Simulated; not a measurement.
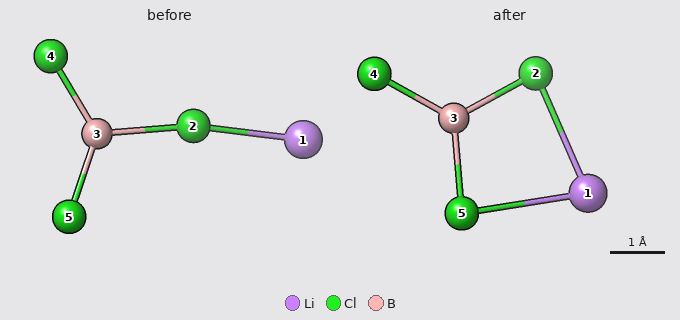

The structure of LiBCl3 (charge +1) (coarse preliminary run) before (left) and after (right) a relaxation, at one scale.

Style: ball-and-stick. Shown at a tilt.

Level of theory: RKS PBE-D4/def2-SVP.

Input file:
```yaml
crystal:
  periodic: [false, false, false]
  atoms:
    - {symbol: Li, position_ang: [-0.193100, 0.015300, -3.052200]}
    - {symbol: Cl, position_ang: [-0.123400, 0.189700, -0.940400]}
    - {symbol: B, position_ang: [0.000500, -0.059600, 0.856300]}
    - {symbol: Cl, position_ang: [-0.905700, 0.987100, 1.807500]}
    - {symbol: Cl, position_ang: [1.221700, -1.132500, 1.328800]}
basis:
  gaussian: {orbitals: def2-SVP}
total_charge: 1
hamiltonian: {xc: pbe, dispersion: d4}
relax: {f_tol: 0.03, max_steps: 250}
```

Command:
```bash
dft run in.yaml --threads 4 --pin off --events-out ev --progress --plain --max-ram 9574MiB
```

What changed between the two?

Answer. Li1 moves most after the best rigid fit: 1.49 Å. By element the largest moves are Li 1.49 Å, Cl 1.02 Å, B 0.43 Å. Some distances before and after: Li1–Cl5 4.745 → 2.436 Å, Li1–Cl2 2.120 → 2.436 Å, B3–Cl5 1.693 → 1.790 Å, Cl2–B3 1.818 → 1.790 Å. New bonds form, among them: Li1–Cl5 (4.74 → 2.44 Å). Among the angles between lasting bonds that change: Li1–Cl2–B3 167.2° → 84.3°, Cl2–B3–Cl4 115.9° → 122.6°, Cl4–B3–Cl5 128.8° → 122.6°. Among other motions, torsion angles change about Cl2–B3 by about 35°. Over 14 accepted moves (15 points after the start) the energy falls by 12.9 kcal/mol. Largest force component: 0.69 eV/Å at the start, 0.0019 eV/Å at the end. The line search rejected the trial step at point 2 of the run, counted from 0.

Cost: the run behind this (5 atoms in its input) took 10 s of wall time on 4 threads of Arm Neoverse V2. The host was shared with other jobs. The program was a development build.
